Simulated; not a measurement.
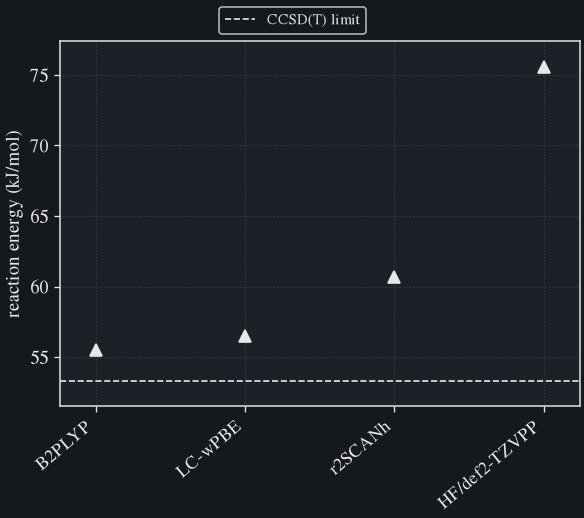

Electronic reaction energy of SnBrCl ([Cl][Sn][Br]) [singlet] + CH₄O (CO) → CH₃BrOSn (C[O][Sn][Br]) [singlet] + HCl (Cl) (SMILES in brackets) at several levels (functionals in def2-TZVPP unless a basis is named), isolated molecules at PBE0-D4 triple-zeta geometries, minima by their frequencies, no zero-point or thermal terms. The line is frozen-core CCSD(T) at the basis limit (MP2 extrapolated from triple and quadruple zeta, plus CCSD(T) less MP2 in a smaller set). B2PLYP holds a correlation term that converges slowly with the basis, so part of the distance to the limit is basis error. No dispersion term is added to B2PLYP. Core potentials past Kr.

What do zero-point energy and temperature add?

Answer. Zero-point change −10.9 kJ/mol; at 298.15 K and 1 bar the CCSD(T) limit plus thermal terms gives an enthalpy of reaction of 44.7 and a free energy of 50.1 kJ/mol (harmonic PBE0-D4 modes, ideal gas).

Give the values.

Answer.
| level | kJ/mol | less CCSD(T) limit |
| --- | --- | --- |
| B2PLYP | 55.5 | 2.2 |
| LC-wPBE | 56.5 | 3.2 |
| r2SCANh | 60.7 | 7.4 |
| HF/def2-TZVPP | 75.6 | 22.3 |
| CCSD(T) limit | 53.3 | 0.0 |

Note: no scalar relativity up to krypton; outer-core shells are correlated without core-valence functions, which makes the correlated values less sure; spin-orbit coupling is left out, and with Sn it can shift these values; one conformer of each flexible molecule.
